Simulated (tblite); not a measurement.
**SiH4S2 (SMILES S[SiH2]S): GFN1-xTB**

Aim: the vertical ionisation energy of SiH4S2 at GFN1-xTB, from 2 runs. The job is set up through a Python script.

Program for the calculation: tblite 0.8.0.

### 1 Starting point

SiH4S2 has 7 atoms, charge 0, and is taken as a singlet. As SMILES, `S[SiH2]S`. The coordinates come from a PBE0-D4/def2-TZVP relaxation. This is one conformer, not always the lowest.

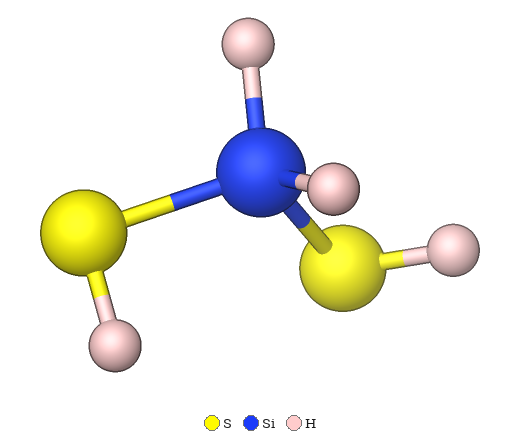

The structure, seen from a chosen angle (sulfur yellow, silicon blue, hydrogen pink).

### 2 Energy and forces at GFN1-xTB

calc.py

```python
import json
import numpy as np
from tblite.interface import Calculator
from tblite.interface import symbols_to_numbers

geometry = """
S     -1.440900    -0.940100    -0.544900
Si     0.000300     0.422900     0.249000
S      1.560800    -0.688700     1.171400
H     -1.898600    -0.065600    -1.458200
H      0.481300     1.287400    -0.857000
H     -0.535500     1.264600     1.345400
H      1.893800    -1.348500     0.048400
"""
lines = [l.split() for l in geometry.strip().splitlines()]
symbols = [l[0] for l in lines]
numbers = np.array(symbols_to_numbers(symbols))
positions = np.array([l[1:4] for l in lines], float) / 0.52917721

calc = Calculator("GFN1-xTB", numbers, positions, charge=0, uhf=0)
calc.set("accuracy", 0.1)
calc.add("spin-polarization", 1.0)
wfn = calc.singlepoint()

print(f"total energy: {wfn.get('energy') * 2625.4996:.8f} kJ/mol")
eps = np.atleast_2d(wfn.get("orbital-energies")) * 27.211386
occ = np.atleast_2d(wfn.get("orbital-occupations"))
filled = occ.sum(axis=0) if eps.shape[0] == 1 else occ[0]
homo = np.nonzero(filled > 0.5)[0].max()
print(f"HOMO {eps[0, homo]:.4f} eV")
if homo + 1 < eps.shape[1]:
    print(f"LUMO {eps[0, homo + 1]:.4f} eV, gap {eps[0, homo + 1] - eps[0, homo]:.4f} eV")
mu = wfn.get("dipole") * 2.541746
print(f"Dipole moment: {np.linalg.norm(mu):.4f} D, components " + " ".join(f"{c:.4f}" for c in mu))
q = wfn.get("charges")
g = wfn.get("gradient")
print("atom     charge      dE/dx        dE/dy        dE/dz   (Eh/bohr)")
for i, s in enumerate(symbols):
    print(f"{s:<2}{i + 1:<3} {q[i]:9.4f} {g[i, 0]:12.7f} {g[i, 1]:12.7f} {g[i, 2]:12.7f}")
print(f"gradient norm {np.linalg.norm(g):.6f} Eh/bohr")
out = {k: np.asarray(wfn.get(k)).tolist() for k in ("energy", "gradient", "charges", "dipole", "orbital-energies", "orbital-occupations")}
out.update(symbols=symbols, positions=(positions * 0.529177210903).tolist())
json.dump(out, open("results.json", "w"))
```

The run is started by

```bash
python calc.py
```

The log of the run:

```text
------------------------------------------------------------
  cycle        total energy    energy error   density error
------------------------------------------------------------
      1     -11.47233886622  -1.1525627E+01   2.5790501E-01
      2     -11.50104345654  -2.8704590E-02   1.3118979E-01
      3     -11.50149089173  -4.4743519E-04   5.4872119E-02
      4     -11.50397493330  -2.4840416E-03   1.1725008E-02
      5     -11.50420101526  -2.2608197E-04   1.9509280E-03
      6     -11.50420364319  -2.6279259E-06   2.5525073E-04
      7     -11.50420375777  -1.1457718E-07   5.1231512E-05
      8     -11.50420375979  -2.0279067E-09   1.3627189E-05
      9     -11.50420376030  -5.0158810E-10   3.8555671E-06
     10     -11.50420376034  -4.5988102E-11   5.2256100E-07
------------------------------------------------------------

 total:                                   0.012 sec
total energy: -30204.28237110 kJ/mol
HOMO -11.2289 eV
LUMO -4.8095 eV, gap 6.4194 eV
Dipole moment: 1.9873 D, components -0.1950 0.6027 -1.8836
atom     charge      dE/dx        dE/dy        dE/dz   (Eh/bohr)
S 1     -0.2000   -0.0079563   -0.0193845    0.0026713
Si2      0.2575   -0.0012230    0.0108010   -0.0023068
S 3     -0.1934    0.0082924   -0.0049653    0.0148859
H 4      0.1443   -0.0000444    0.0079576   -0.0065511
H 5     -0.0831    0.0029603    0.0041747   -0.0085432
H 6     -0.0723   -0.0034388    0.0045083    0.0085212
H 7      0.1470    0.0014098   -0.0030919   -0.0086774
gradient norm 0.035801 Eh/bohr
```

Wall time 0.2 s (1 thread of Intel Xeon at 2.70GHz, shared host).

### 3 The doublet cation

calc.py

```python
import json
import numpy as np
from tblite.interface import Calculator

symbols = ["S", "Si", "S", "H", "H", "H", "H"]
numbers = np.array([16, 14, 16, 1, 1, 1, 1])
positions = np.array([  # bohr
    [-2.722906, -1.776532, -1.029712],
    [0.000567, 0.799165, 0.470542],
    [2.949485, -1.301454, 2.213625],
    [-3.587834, -0.123966, -2.755599],
    [0.909525, 2.432833, -1.619495],
    [-1.011948, 2.389748, 2.542438],
    [3.578763, -2.548296, 0.091463],
])

calculator = Calculator("GFN1-xTB", numbers, positions, charge=1, uhf=1)
calculator.set("verbosity", 0)
calculator.set("accuracy", 0.1)
calculator.add("spin-polarization", 1.0)
wfn = calculator.singlepoint()

print(f"Total energy: {wfn.get('energy') * 2625.4996:.8f} kJ/mol")
eps = np.atleast_2d(wfn.get("orbital-energies")) * 27.211386
occ = np.atleast_2d(wfn.get("orbital-occupations"))
filled = occ.sum(axis=0) if eps.shape[0] == 1 else occ[0]
homo = np.nonzero(filled > 0.5)[0].max()
print("  MO   occupation   energy/eV")
for i in range(max(0, homo - 4), min(eps.shape[1], homo + 5)):
    print(f"{i + 1:4d} {filled[i]:10.4f} {eps[0, i]:12.4f}")
mu = wfn.get("dipole") * 2.541746
print(f"Dipole moment: {np.linalg.norm(mu):.4f} D, components " + " ".join(f"{c:.4f}" for c in mu))
q = wfn.get("charges")
g = wfn.get("gradient")
print("atom     charge      dE/dx        dE/dy        dE/dz   (Eh/bohr)")
for i, s in enumerate(symbols):
    print(f"{s:<2}{i + 1:<3} {q[i]:9.4f} {g[i, 0]:12.7f} {g[i, 1]:12.7f} {g[i, 2]:12.7f}")
print(f"gradient norm {np.linalg.norm(g):.6f} Eh/bohr")
out = {k: np.asarray(wfn.get(k)).tolist() for k in ("energy", "gradient", "charges", "dipole", "orbital-energies", "orbital-occupations")}
out.update(symbols=symbols, positions=(positions * 0.529177210903).tolist())
json.dump(out, open("results.json", "w"))
```

The run is started by

```bash
python calc.py
```

The log of the run:

```text
Total energy: -28814.12427698 kJ/mol
  MO   occupation   energy/eV
   6     1.0000     -18.5565
   7     1.0000     -18.4549
   8     1.0000     -18.3835
   9     1.0000     -18.1043
  10     1.0000     -17.8343
  11     0.0000     -10.9457
  12     0.0000     -10.8841
  13     0.0000     -10.5060
  14     0.0000     -10.4514
Dipole moment: 1.2814 D, components -0.0400 0.2223 -1.2613
atom     charge      dE/dx        dE/dy        dE/dz   (Eh/bohr)
S 1     -0.0077   -0.0041605   -0.0176332    0.0024057
Si2      0.4566    0.0015135    0.0012574   -0.0059296
S 3      0.0037    0.0021169   -0.0010068    0.0160838
H 4      0.2356   -0.0007518    0.0089954   -0.0038537
H 5      0.0359    0.0013035    0.0047569   -0.0057596
H 6      0.0427    0.0002356    0.0043045    0.0062538
H 7      0.2332   -0.0002572   -0.0006742   -0.0092004
gradient norm 0.030560 Eh/bohr
```

Run time: 0.26 s. Hardware: 1 thread of Intel Xeon at 2.70GHz, shared host.

### 4 Summary of results

At GFN1-xTB:

| quantity | value |
| --- | --- |
| singlet SiH4S2: total energy | -11.50420 Eh |
| singlet SiH4S2: dipole moment | 1.99 D |
| singlet SiH4S2: HOMO energy | -11.23 eV |
| singlet SiH4S2: LUMO energy | -4.81 eV |
| singlet SiH4S2: HOMO–LUMO gap | 6.42 eV |
| singlet SiH4S2: largest force on an atom | 1.086 eV/Å |
| doublet cation: total energy | -10.97472 Eh |
| doublet cation: HOMO energy (α spin) | -17.83 eV |
| doublet cation: LUMO energy (α spin) | -10.95 eV |
| doublet cation: largest force on an atom | 0.940 eV/Å |
| vertical ionisation energy (to the doublet cation) | 14.408 eV |

What this shows: The vertical ionisation energy comes to 14.41 eV (332 kcal/mol). The largest force (singlet SiH4S2) is 1.09 eV/Å: the shape isn't a stationary point for this species at this level. xTB total energies overstate such differences by several eV unless an empirical shift is taken off; none is applied here.
